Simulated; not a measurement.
**Run report: LaHg, single-point calculation**

LaHg (slab, 8 atoms in the cell), computed with DFT PBE, scalar-relativistic, plane waves, PAW.

The run did not end well. It belongs to a series of runs on one base structure; here: extra bands: 1. Figures and captions count atoms from 1; the log counts them from 0 in places.

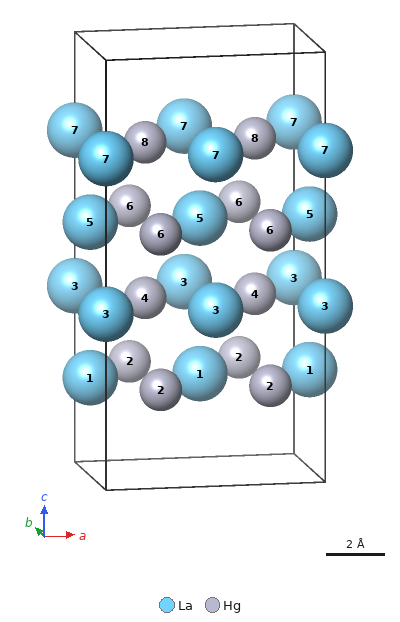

Figure 1. The input geometry (spheres-only view of the 2 × 1 repeat of the cell, with the vacuum cut short, seen slightly off an axis; atoms are numbered from 1 in the order of the input).

**Input file**
```yaml
crystal:
  lattice:
    - [3.9147911336, 0.0, 0.0]
    - [0.0, 5.536350715, 0.0]
    - [0.0, 0.0, 23.3045260726]
  atoms:
    - { symbol: La, position: [0.0, 0.5, 0.3218258967] }
    - { symbol: Hg, position: [0.5, 0.0, 0.3218258967] }
    - { symbol: La, position: [0.0, 0.0, 0.4406086322] }
    - { symbol: Hg, position: [0.5, 0.5, 0.4406086322] }
    - { symbol: La, position: [0.0, 0.5, 0.5593913678] }
    - { symbol: Hg, position: [0.5, 0.0, 0.5593913678] }
    - { symbol: La, position: [0.0, 0.0, 0.6781741033] }
    - { symbol: Hg, position: [0.5, 0.5, 0.6781741033] }
basis:
  ecutwfc: 420
kpoints:
  mp_grid: { grid: [9, 6, 1] }
hamiltonian:
  xc: pbe
scf:
  occupations: { method: gaussian, width: 0.1 }
  n_extra_bands: 1
output:
  forces: true
  stress: true
  eigenvalues: true
efield:
  axis: 3
  dipole_correction: true
  ramp_width: 0.04
```

Hardware: 2 threads of Intel Xeon @ 2.90GHz (Ice Lake), 192 GiB of memory available, shared host.

Run as:
```bash
dft run input.yaml --threads 2 --pin off --max-ram 4096MiB --backend cpu --events-out ev --progress --plain --runs-dir out
```

**Log**
```
scf.n_extra_bands = 1 over 62 filled bands (N_el = 124.0): the run solves 63 bands
Engine: dft, x86_64-unknown-linux-gnu
Pseudopotentials: kind: paw
Pseudopotential: La, paw, valence charge 11, recommended cutoff 420 eV (normal), La.paw
Pseudopotential: Hg, paw, valence charge 20, recommended cutoff 420 eV (normal), Hg.paw
Functional definition: PBE
  parameter kappa = 0.804
  parameter beta = 0.06672455060314922
  exchange = pbe_x(kappa = kappa, mu = beta*pi^2/3)
  correlation = pbe_c(beta = beta)
Crystal: 8 atoms, lattice volume = 505.094 Å³
Basis set: ecut = 420 eV, 9915 PW (Γ), exchange–correlation on 54×80×320 points (8 copies of the dense FFT grid, shifted against one another)
Bands: 63, of which v1, the nominal top of the filled ones, is band 62 counted from 1 (61 counted from 0)
Symmetry: 4 space group operations
k-points: 20 of 54
Non-local potential: La, projectors of the file, l = 0: 3, l = 1: 2, l = 2: 2, l = 3: 3
Non-local potential: Hg, projectors of the file, l = 0: 3, l = 1: 2, l = 2: 2, l = 3: 1
PAW form: soft (Blöchl's): semilocal exchange-correlation on the pseudo side does not see the compensation charge
PAW one-centre angular grid: La, 590 points (default); XC on 64 Gauss nodes
PAW one-centre angular grid: Hg, 590 points (default); XC on 64 Gauss nodes
Initial density: superposition of atomic densities (neutral atoms: chi_scale 0, normalization atom), corrected by the library's trained network
Initial wavefunctions: pseudopotential atomic-orbital guess
Functional: x = pbe(κ = 0.804, μ = 0.2195149727645171), c = pbe(β = 0.06672455060314922)
SCF iter   1: F=—  HF=-80256.335605 eV  |F-HF|=—  |Δ(HF+E_count)|=         —  Δρ=2.22e-3  dr2=9.98e-2  ethr=1.77e-3  p=0.000 e·Å  D=1.45e-13 V/Å  ΔV_dip=-0.00 eV  dr2_dipole=6.10e-5  V_vac-E_F(+/−)=3.04/3.04 eV  ⟨swp⟩=10.6  Hψ=7365  notcnv=0
efield: sawtooth ramp at fractional position 0.9800 (placed from the atoms, in the widest stretch of the axis that holds none; the zero of the levels goes with the place), width 0.0400; the density the first Hamiltonian is built on has a dipole p = 0.000 e·Å; the dipole correction subtracts the counter field D = 1.45e-13 V/Å, which shifts the + side's vacuum level by -0.00 eV against the − side's; the planar-averaged density in the ramp window peaks in size at 3.2e-5 e/Å³
preconditioner: auto → LDOS  [metal: Δε(μ)=0.010 eV  Ē_g=8.956 eV  σ=0.100 eV  W_gap=0.06  n_scr=92 (ndim 8)  ℏωp=15.1 eV  f_vac=0.472  D(μ)=10.89/eV (n_scr^D=58)  β→1.0]
SCF iter   2: F=—  HF=-80256.330320 eV  |F-HF|=—  |Δ(HF+E_count)|=   5.29e-3  Δρ=1.08e-3  dr2=1.85e-2  ethr=8.05e-5  p=-0.000 e·Å  D=-7.41e-5 V/Å  ΔV_dip=0.00 eV  dr2_dipole=1.03e-3  V_vac-E_F(+/−)=3.11/3.10 eV  ⟨swp⟩=2.4  Hψ=2610  notcnv=0
SCF iter   3: F=—  HF=-80256.329228 eV  |F-HF|=—  |Δ(HF+E_count)|=   1.09e-3  Δρ=4.90e-4  dr2=2.75e-3  ethr=1.50e-5  p=0.000 e·Å  D=5.84e-6 V/Å  ΔV_dip=-0.00 eV  dr2_dipole=3.24e-8  V_vac-E_F(+/−)=3.14/3.14 eV  ⟨swp⟩=2.3  Hψ=2399  notcnv=0
SCF iter   4: F=—  HF=-80256.329006 eV  |F-HF|=—  |Δ(HF+E_count)|=   2.22e-4  Δρ=2.01e-4  dr2=6.67e-4  ethr=2.22e-6  p=0.000 e·Å  D=1.59e-4 V/Å  ΔV_dip=-0.00 eV  dr2_dipole=2.66e-8  V_vac-E_F(+/−)=3.15/3.15 eV  ⟨swp⟩=2.1  Hψ=2382  notcnv=0
SCF iter   5: F=—  HF=-80256.328957 eV  |F-HF|=—  |Δ(HF+E_count)|=   4.96e-5  Δρ=1.23e-4  dr2=2.12e-4  ethr=5.38e-7  p=0.001 e·Å  D=2.24e-4 V/Å  ΔV_dip=-0.01 eV  dr2_dipole=1.12e-7  V_vac-E_F(+/−)=3.16/3.16 eV  ⟨swp⟩=4.5  Hψ=2218  notcnv=1
SCF iter   6: F=—  HF=-80256.328946 eV  |F-HF|=—  |Δ(HF+E_count)|=   1.08e-5  Δρ=5.99e-5  dr2=7.76e-5  ethr=1.71e-7  p=0.000 e·Å  D=7.19e-5 V/Å  ΔV_dip=-0.00 eV  dr2_dipole=2.12e-6  V_vac-E_F(+/−)=3.16/3.16 eV  ⟨swp⟩=4.3  Hψ=2131  notcnv=1
SCF iter   7: F=—  HF=-80256.328623 eV  |F-HF|=—  |Δ(HF+E_count)|=   3.23e-4  Δρ=6.61e-5  dr2=7.41e-5  ethr=6.26e-8  p=-0.000 e·Å  D=-7.84e-5 V/Å  ΔV_dip=0.00 eV  dr2_dipole=1.11e-5  V_vac-E_F(+/−)=3.16/3.16 eV  ⟨swp⟩=6.7  Hψ=1921  notcnv=2
SCF iter   8: F=—  HF=-80256.328618 eV  |F-HF|=—  |Δ(HF+E_count)|=   4.42e-6  Δρ=3.56e-5  dr2=2.95e-5  ethr=5.98e-8  p=-0.000 e·Å  D=-1.16e-4 V/Å  ΔV_dip=0.00 eV  dr2_dipole=4.44e-6  V_vac-E_F(+/−)=3.17/3.16 eV  ⟨swp⟩=4.2  Hψ=1498  notcnv=1
SCF iter   9: F=—  HF=-80256.328619 eV  |F-HF|=—  |Δ(HF+E_count)|=   5.64e-7  Δρ=4.66e-5  dr2=3.24e-5  ethr=2.38e-8  p=-0.000 e·Å  D=-5.91e-5 V/Å  ΔV_dip=0.00 eV  dr2_dipole=1.43e-7  V_vac-E_F(+/−)=3.17/3.16 eV  ⟨swp⟩=6.3  Hψ=1544  notcnv=2
SCF iter  10: F=—  HF=-80256.328619 eV  |F-HF|=—  |Δ(HF+E_count)|=   3.19e-7  Δρ=2.27e-5  dr2=7.46e-6  ethr=2.38e-8  p=0.000 e·Å  D=4.32e-5 V/Å  ΔV_dip=-0.00 eV  dr2_dipole=3.82e-8  V_vac-E_F(+/−)=3.16/3.17 eV  ⟨swp⟩=4.3  Hψ=1474  notcnv=1
SCF iter  11: F=—  HF=-80256.328619 eV  |F-HF|=—  |Δ(HF+E_count)|=   7.52e-7  Δρ=2.86e-5  dr2=1.82e-5  ethr=6.01e-9  p=0.000 e·Å  D=1.84e-5 V/Å  ΔV_dip=-0.00 eV  dr2_dipole=1.39e-6  V_vac-E_F(+/−)=3.16/3.16 eV  ⟨swp⟩=6.4  Hψ=1785  notcnv=2  recentre
SCF iter  12: F=—  HF=-80256.328618 eV  |F-HF|=—  |Δ(HF+E_count)|=   8.45e-7  Δρ=2.92e-5  dr2=1.90e-5  ethr=6.01e-9  p=-0.000 e·Å  D=-2.42e-5 V/Å  ΔV_dip=0.00 eV  dr2_dipole=2.35e-6  V_vac-E_F(+/−)=3.16/3.16 eV  ⟨swp⟩=6.3  Hψ=1550  notcnv=2
SCF iter  13: F=—  HF=-80256.328620 eV  |F-HF|=—  |Δ(HF+E_count)|=   2.41e-6  Δρ=3.61e-5  dr2=2.02e-5  ethr=6.01e-9  p=-0.000 e·Å  D=-7.65e-5 V/Å  ΔV_dip=0.00 eV  dr2_dipole=2.15e-8  V_vac-E_F(+/−)=3.17/3.16 eV  ⟨swp⟩=6.6  Hψ=1610  notcnv=2
SCF iter  14: F=—  HF=-80256.328617 eV  |F-HF|=—  |Δ(HF+E_count)|=   2.72e-6  Δρ=2.96e-5  dr2=1.98e-5  ethr=6.01e-9  p=-0.000 e·Å  D=-3.58e-5 V/Å  ΔV_dip=0.00 eV  dr2_dipole=1.32e-6  V_vac-E_F(+/−)=3.17/3.16 eV  ⟨swp⟩=4.2  Hψ=1412  notcnv=1
SCF iter  15: F=—  HF=-80256.328617 eV  |F-HF|=—  |Δ(HF+E_count)|=   2.70e-8  Δρ=2.43e-5  dr2=1.30e-5  ethr=6.01e-9  p=-0.000 e·Å  D=-2.19e-5 V/Å  ΔV_dip=0.00 eV  dr2_dipole=8.87e-7  V_vac-E_F(+/−)=3.16/3.16 eV  ⟨swp⟩=1.8  Hψ=1318  notcnv=0
SCF iter  16: F=—  HF=-80256.328618 eV  |F-HF|=—  |Δ(HF+E_count)|=   9.46e-8  Δρ=1.95e-5  dr2=5.78e-6  ethr=6.01e-9  p=0.000 e·Å  D=2.40e-6 V/Å  ΔV_dip=-0.00 eV  dr2_dipole=1.35e-9  V_vac-E_F(+/−)=3.16/3.16 eV  ⟨swp⟩=4.0  Hψ=1405  notcnv=1
SCF iter  17: F=—  HF=-80256.328622 eV  |F-HF|=—  |Δ(HF+E_count)|=   4.23e-6  Δρ=3.32e-5  dr2=1.93e-5  ethr=4.66e-9  p=0.000 e·Å  D=3.75e-5 V/Å  ΔV_dip=-0.00 eV  dr2_dipole=2.25e-7  V_vac-E_F(+/−)=3.16/3.17 eV  ⟨swp⟩=6.4  Hψ=1530  notcnv=2  recentre
SCF iter  18: F=—  HF=-80256.328620 eV  |F-HF|=—  |Δ(HF+E_count)|=   1.64e-6  Δρ=3.73e-5  dr2=2.89e-5  ethr=4.66e-9  p=0.000 e·Å  D=7.19e-6 V/Å  ΔV_dip=-0.00 eV  dr2_dipole=1.24e-6  V_vac-E_F(+/−)=3.16/3.16 eV  ⟨swp⟩=5.9  Hψ=1513  notcnv=2
SCF iter  19: F=—  HF=-80256.328620 eV  |F-HF|=—  |Δ(HF+E_count)|=   5.92e-7  Δρ=3.75e-5  dr2=3.04e-5  ethr=4.66e-9  p=-0.000 e·Å  D=-1.29e-6 V/Å  ΔV_dip=0.00 eV  dr2_dipole=1.85e-6  V_vac-E_F(+/−)=3.16/3.16 eV  ⟨swp⟩=3.3  Hψ=1373  notcnv=1
SCF iter  20: F=—  HF=-80256.328618 eV  |F-HF|=—  |Δ(HF+E_count)|=   1.74e-6  Δρ=3.67e-5  dr2=2.90e-5  ethr=4.66e-9  p=-0.000 e·Å  D=-4.44e-6 V/Å  ΔV_dip=0.00 eV  dr2_dipole=1.73e-6  V_vac-E_F(+/−)=3.16/3.16 eV  ⟨swp⟩=1.0  Hψ=1260  notcnv=0
SCF iter  21: F=—  HF=-80256.328618 eV  |F-HF|=—  |Δ(HF+E_count)|=   2.31e-7  Δρ=3.78e-5  dr2=3.06e-5  ethr=4.66e-9  p=0.000 e·Å  D=3.93e-7 V/Å  ΔV_dip=-0.00 eV  dr2_dipole=1.87e-6  V_vac-E_F(+/−)=3.16/3.16 eV  ⟨swp⟩=1.0  Hψ=1260  notcnv=0
SCF iter  22: F=—  HF=-80256.328618 eV  |F-HF|=—  |Δ(HF+E_count)|=   2.69e-7  Δρ=3.91e-5  dr2=3.27e-5  ethr=4.66e-9  p=0.000 e·Å  D=7.39e-6 V/Å  ΔV_dip=-0.00 eV  dr2_dipole=1.99e-6  V_vac-E_F(+/−)=3.16/3.16 eV  ⟨swp⟩=1.0  Hψ=1260  notcnv=0
SCF iter  23: F=—  HF=-80256.328619 eV  |F-HF|=—  |Δ(HF+E_count)|=   5.45e-7  Δρ=6.60e-5  dr2=8.16e-5  ethr=4.66e-9  p=0.000 e·Å  D=8.62e-6 V/Å  ΔV_dip=-0.00 eV  dr2_dipole=2.16e-6  V_vac-E_F(+/−)=3.16/3.16 eV  ⟨swp⟩=1.4  Hψ=1331  notcnv=0  recentre
SCF iter  24: F=—  HF=-80256.328620 eV  |F-HF|=—  |Δ(HF+E_count)|=   1.49e-6  Δρ=7.61e-5  dr2=1.18e-4  ethr=4.66e-9  p=0.000 e·Å  D=3.21e-5 V/Å  ΔV_dip=-0.00 eV  dr2_dipole=5.83e-6  V_vac-E_F(+/−)=3.16/3.17 eV  ⟨swp⟩=5.7  Hψ=1502  notcnv=2
SCF iter  25: F=—  HF=-80256.328617 eV  |F-HF|=—  |Δ(HF+E_count)|=   3.06e-6  Δρ=6.67e-5  dr2=9.32e-5  ethr=4.66e-9  p=-0.000 e·Å  D=-2.17e-5 V/Å  ΔV_dip=0.00 eV  dr2_dipole=4.96e-6  V_vac-E_F(+/−)=3.16/3.16 eV  ⟨swp⟩=2.1  Hψ=1379  notcnv=0
SCF iter  26: F=—  HF=-80256.328625 eV  |F-HF|=—  |Δ(HF+E_count)|=   8.02e-6  Δρ=8.84e-5  dr2=1.65e-4  ethr=4.66e-9  p=0.000 e·Å  D=6.47e-5 V/Å  ΔV_dip=-0.00 eV  dr2_dipole=8.81e-6  V_vac-E_F(+/−)=3.16/3.17 eV  ⟨swp⟩=6.5  Hψ=1653  notcnv=2
SCF iter  27: F=—  HF=-80256.328615 eV  |F-HF|=—  |Δ(HF+E_count)|=   1.05e-5  Δρ=6.10e-5  dr2=8.08e-5  ethr=4.66e-9  p=-0.000 e·Å  D=-8.43e-5 V/Å  ΔV_dip=0.00 eV  dr2_dipole=5.93e-6  V_vac-E_F(+/−)=3.17/3.16 eV  ⟨swp⟩=5.3  Hψ=2411  notcnv=1
SCF iter  28: F=—  HF=-80256.328619 eV  |F-HF|=—  |Δ(HF+E_count)|=   4.27e-6  Δρ=7.66e-5  dr2=1.25e-4  ethr=4.66e-9  p=0.000 e·Å  D=6.65e-6 V/Å  ΔV_dip=-0.00 eV  dr2_dipole=7.49e-6  V_vac-E_F(+/−)=3.16/3.16 eV  ⟨swp⟩=2.4  Hψ=1445  notcnv=0
SCF iter  29: F=—  HF=-80256.328615 eV  |F-HF|=—  |Δ(HF+E_count)|=   4.06e-6  Δρ=5.28e-5  dr2=6.19e-5  ethr=4.66e-9  p=-0.000 e·Å  D=-9.27e-5 V/Å  ΔV_dip=0.00 eV  dr2_dipole=5.77e-6  V_vac-E_F(+/−)=3.17/3.16 eV  ⟨swp⟩=4.6  Hψ=1934  notcnv=1
SCF iter  30: F=—  HF=-80256.328618 eV  |F-HF|=—  |Δ(HF+E_count)|=   3.28e-6  Δρ=6.57e-5  dr2=9.54e-5  ethr=4.66e-9  p=-0.000 e·Å  D=-8.39e-6 V/Å  ΔV_dip=0.00 eV  dr2_dipole=7.31e-6  V_vac-E_F(+/−)=3.16/3.16 eV  ⟨swp⟩=2.4  Hψ=1569  notcnv=0
SCF iter  31: F=—  HF=-80256.328619 eV  |F-HF|=—  |Δ(HF+E_count)|=   6.82e-7  Δρ=6.75e-5  dr2=1.01e-4  ethr=4.66e-9  p=0.000 e·Å  D=1.89e-6 V/Å  ΔV_dip=-0.00 eV  dr2_dipole=7.76e-6  V_vac-E_F(+/−)=3.16/3.16 eV  ⟨swp⟩=1.4  Hψ=2622  notcnv=0
Mixer restart at iter 31: flushing history
iteration 31: the SCF's residuals had fallen too slowly under its mixing. It goes on by minimising its free energy, and can end on another state than longer mixing would; under `scf.algorithm: density_mixing` no SCF does so, but by `scf.convergence.dm_fallback`
SCF iter  32: F=—  HF=-80256.328882 eV  |F-HF|=—  |Δ(HF+E_count)|=   2.63e-4  Δρ=2.60e-4  dr2=2.73e-3  ethr=4.66e-9  p=-0.003 e·Å  D=-9.25e-4 V/Å  ΔV_dip=0.02 eV  dr2_dipole=6.47e-4  V_vac-E_F(+/−)=3.18/3.15 eV  ⟨swp⟩=3.5  Hψ=8790  notcnv=0
SCF iter  33: F=—  HF=-80256.328658 eV  |F-HF|=—  |Δ(HF+E_count)|=   2.24e-4  Δρ=1.49e-4  dr2=5.47e-4  ethr=4.66e-9  p=-0.001 e·Å  D=-3.58e-4 V/Å  ΔV_dip=0.01 eV  dr2_dipole=1.55e-5  V_vac-E_F(+/−)=3.17/3.16 eV  ⟨swp⟩=3.0  Hψ=4205  notcnv=0
SCF iter  34: F=—  HF=-80256.328653 eV  |F-HF|=—  |Δ(HF+E_count)|=   4.34e-6  Δρ=1.49e-4  dr2=4.78e-4  ethr=4.66e-9  p=-0.001 e·Å  D=-2.84e-4 V/Å  ΔV_dip=0.01 eV  dr2_dipole=2.91e-5  V_vac-E_F(+/−)=3.17/3.16 eV  ⟨swp⟩=1.1  Hψ=2886  notcnv=0
SCF iter  35: F=—  HF=-80256.328650 eV  |F-HF|=—  |Δ(HF+E_count)|=   3.32e-6  Δρ=1.45e-4  dr2=4.58e-4  ethr=4.66e-9  p=-0.001 e·Å  D=-2.63e-4 V/Å  ΔV_dip=0.01 eV  dr2_dipole=3.43e-5  V_vac-E_F(+/−)=3.17/3.16 eV  ⟨swp⟩=2.0  Hψ=2815  notcnv=0
SCF iter  36: F=—  HF=-80256.328648 eV  |F-HF|=—  |Δ(HF+E_count)|=   1.74e-6  Δρ=1.43e-4  dr2=4.41e-4  ethr=4.66e-9  p=-0.001 e·Å  D=-2.59e-4 V/Å  ΔV_dip=0.01 eV  dr2_dipole=3.32e-5  V_vac-E_F(+/−)=3.17/3.16 eV  ⟨swp⟩=1.3  Hψ=2719  notcnv=0
SCF iter  37: F=—  HF=-80256.328648 eV  |F-HF|=—  |Δ(HF+E_count)|=   3.80e-7  Δρ=1.43e-4  dr2=4.47e-4  ethr=4.66e-9  p=-0.001 e·Å  D=-2.56e-4 V/Å  ΔV_dip=0.01 eV  dr2_dipole=3.23e-5  V_vac-E_F(+/−)=3.17/3.16 eV  ⟨swp⟩=1.6  Hψ=2701  notcnv=0
SCF iter  38: F=—  HF=-80256.328649 eV  |F-HF|=—  |Δ(HF+E_count)|=   4.95e-7  Δρ=1.43e-4  dr2=4.50e-4  ethr=4.66e-9  p=-0.001 e·Å  D=-2.63e-4 V/Å  ΔV_dip=0.01 eV  dr2_dipole=3.30e-5  V_vac-E_F(+/−)=3.17/3.16 eV  ⟨swp⟩=1.4  Hψ=2721  notcnv=0
SCF iter  39: F=—  HF=-80256.328648 eV  |F-HF|=—  |Δ(HF+E_count)|=   1.06e-6  Δρ=1.42e-4  dr2=4.40e-4  ethr=4.66e-9  p=-0.001 e·Å  D=-2.57e-4 V/Å  ΔV_dip=0.01 eV  dr2_dipole=3.24e-5  V_vac-E_F(+/−)=3.17/3.16 eV  ⟨swp⟩=1.6  Hψ=2700  notcnv=0
SCF iter  40: F=—  HF=-80256.328648 eV  |F-HF|=—  |Δ(HF+E_count)|=   3.90e-7  Δρ=1.41e-4  dr2=4.36e-4  ethr=4.66e-9  p=-0.001 e·Å  D=-2.52e-4 V/Å  ΔV_dip=0.01 eV  dr2_dipole=3.12e-5  V_vac-E_F(+/−)=3.17/3.16 eV  ⟨swp⟩=1.4  Hψ=2698  notcnv=0
SCF iter  41: F=—  HF=-80256.328647 eV  |F-HF|=—  |Δ(HF+E_count)|=   2.53e-7  Δρ=1.41e-4  dr2=4.34e-4  ethr=4.66e-9  p=-0.001 e·Å  D=-2.53e-4 V/Å  ΔV_dip=0.01 eV  dr2_dipole=3.15e-5  V_vac-E_F(+/−)=3.17/3.16 eV  ⟨swp⟩=1.6  Hψ=2699  notcnv=0
```

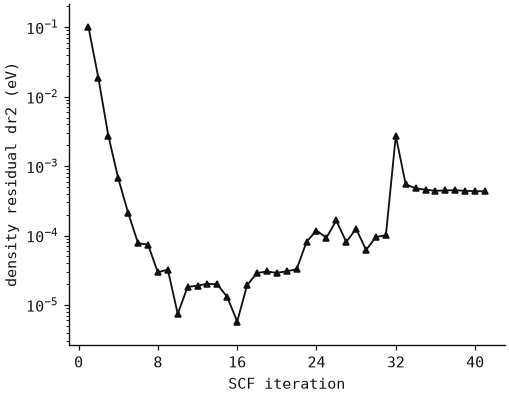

Figure 2. Convergence of the self-consistent field: density residual dr2 against the SCF iteration. The run ended after 41 iterations.

**What the run reported**

| quantity | value |
| --- | --- |
| outcome | stopped at the time limit |
| wall time | 5.2 min (CPU time 10 min) |
| peak memory | 1.7 GiB |

The run was cut off by its time limit, so the output is incomplete.
